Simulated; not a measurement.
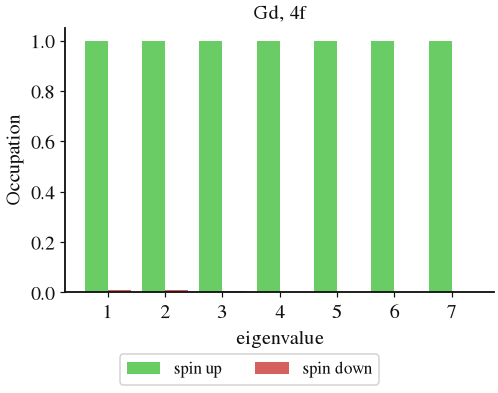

What does the plot show?

Eigenvalues of the local occupation matrix of the f shell (Löwdin-orthogonalised atomic projectors). System: GdBi (slab), 2 atoms in the cell, square type, in a field of 0.1 V/Å along the normal. Computed with an electronic-structure code: DFT PBE+U+D3(BJ), scalar-relativistic, plane waves, PAW, Ueff = 6 eV on Gd f, spin-polarised, 10×10×1 k mesh.

Counting eigenvalues over 0.6 as filled, Gd has 7 filled f states (f⁷), 7 up and 0 down; the eigenvalues sum to 7.0.

The run may have settled in a state above the lowest, so this need not be the ground state. Spin-orbit coupling is left out, which matters for Bi and Gd. Open shells can settle in several states, and this one need not be the lowest.

Run time: the PBE+U+D3(BJ) single point behind this (2 atoms in its input) took 43 s on 4 threads of Arm Neoverse V1, with a peak memory of 1.4 GiB. The host was shared with other jobs. The program was a development build.
